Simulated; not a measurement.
**Single-point calculation, with input and output: GeH$_{3}$**

- system: GeH$_{3}$, multiplicity 2
- method: SVWN5/def2-TZVP, UKS

The geometry was optimised with wB97X-V/def2-SVP.

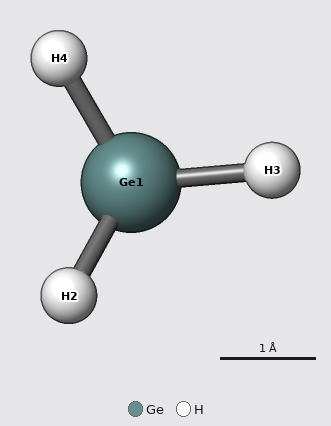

Figure 1. The structure as given in the input (ball-and-stick view, seen at a tilt; atoms are numbered from 1 in the order of the input). Sticks mark near contacts.

**The input**
```yaml
crystal:
  periodic: [false, false, false]
  atoms:
    - {symbol: Ge, position_ang: [0.295290, 0.960395, -0.095400]}
    - {symbol: H, position_ang: [0.030326, 1.503203, -1.511125]}
    - {symbol: H, position_ang: [-0.652743, 1.610027, 0.928548]}
    - {symbol: H, position_ang: [1.766027, 1.170174, 0.307178]}
basis:
  gaussian:
    orbitals: def2-TZVP
magnetization:
  spin_polarized: true
  initial_magnetization: 1
hamiltonian:
  xc: {name: SVWN5}
```

Machine: 1 thread of Arm Neoverse V2, 24 GiB of memory available, shared host.

Launched with:
```bash
dft run in.yaml --threads 1 --pin off --max-ram 3480MiB --events-out events.jsonl --progress --plain --runs-dir runs
```

**What the program printed**
```
Functional definition: SVWN5
  name "SVWN5"
  exchange = slater_x
  correlation = vwn5_c
490 factors; their error is unknown
mean field evaluation 1: about -56477.9104 eV, gradient 1.9e1 eV
mean field evaluation 2: about -56478.1951 eV, gradient 2.1e1 eV
mean field evaluation 4: about -56478.8020 eV, gradient 3.8e-1 eV
mean field evaluation 8: about -56478.7910 eV, gradient 5.5e-3 eV
mean field -56478.79102023 eV, -2075.5572872939 hartree, gradient 2.7e-5 eV, S^2 0.750991; 0 other end points of the search recorded, 0 dependent functions left out
reference -56478.79104785 eV, -2075.5572883088 hartree; 18, 17 occupied and 48, 49 virtual orbitals, 490 factors
Total energy: -56478.79104785 eV, -2075.5572883088 hartree
```

**Results in brief**

```csv
quantity,value
outcome,converged
total energy,−2075.557288 hartree
basis functions,66
⟨S²⟩,0.751
SCF solution under orbital rotations,stable
wall time,0.52 s
peak memory,0.096 GiB
```
